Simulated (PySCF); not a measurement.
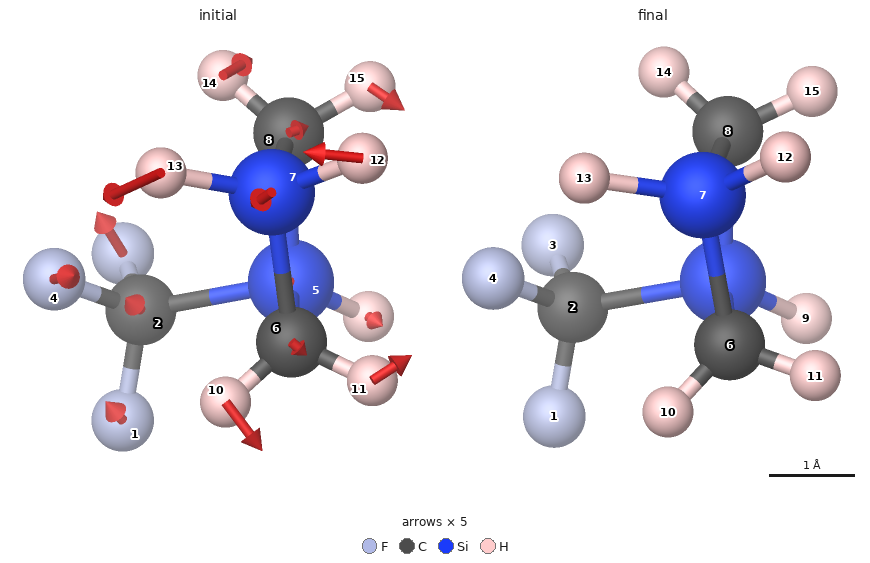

The structure of C₃H₇F₃Si₂ before (left) and after (right) a relaxation, at one scale. The red arrows give the displacements, 5 times their true length.

The picture is a ball-and-stick view, seen from a free direction.

The start comes from GFN2-xTB. Its atoms were then displaced at random by about 0.01 Å.

Computed with PBE0-D3(BJ)/def2-SVP geometry optimisation, gas phase (PySCF 2.14.0, density-fitted response routines). 

> Summarise the run.

Over 10 geometry steps the energy falls by 4.94 kcal/mol. The largest move after the best rigid fit is that of H13, 0.26 Å. By element the largest moves are H 0.26 Å, F 0.16 Å, Si 0.10 Å, C 0.07 Å. Some distances before and after: Si5–H9 1.442 → 1.492 Å, Si7–H12 1.468 → 1.495 Å, Si7–H13 1.464 → 1.491 Å, C6–H10 1.074 → 1.099 Å. Bond angles that change, for instance: C6–Si5–H9 124.6° → 119.7°, Si5–C8–Si7 91.4° → 87.3°, F4–C2–Si5 114.3° → 110.3°.

The PBE0-D3(BJ)/def2-SVP geometry optimisation behind this (15 atoms in its input) took 1.9 min of wall time on one thread of Arm Neoverse V2, with a peak memory of 0.63 GiB. The host was shared, so the time is rough.
